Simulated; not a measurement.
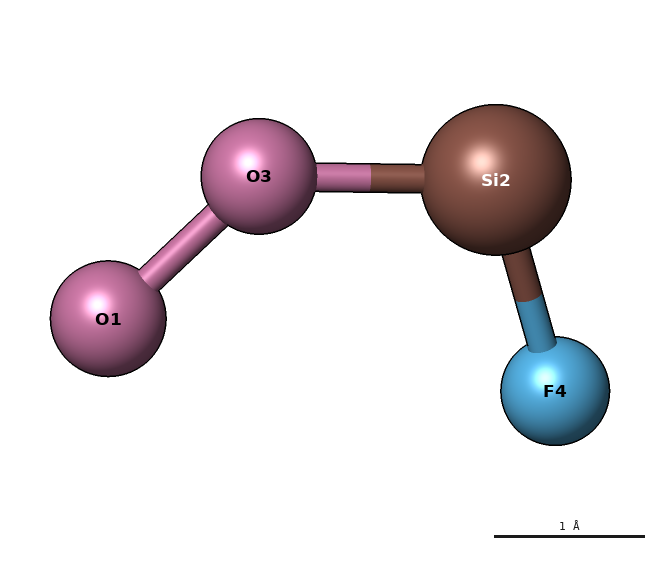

The view is orthographic, and the bar gives the scale. Charge −1, singlet. The computed structure is the end point of a PBE0-D4/def2-TZVPD optimisation. No frequency run is at hand to confirm it as a minimum.

Reconstruct the coordinates (Å) as seen: x to the right, y up, z towards the viewer, origin at the mean of the atomic positions.

```xyz
4
SiO2F
O   -1.65  -0.35   0.09
Si   0.94   0.58   0.13
O   -0.64   0.60   0.39
F    1.34  -0.83  -0.60
```

The PBE0-D4/def2-TZVPD run behind this (4 atoms in its input) took 25 s of wall time on 2 threads of Arm Neoverse V1. The host was shared, and the program was a development build.
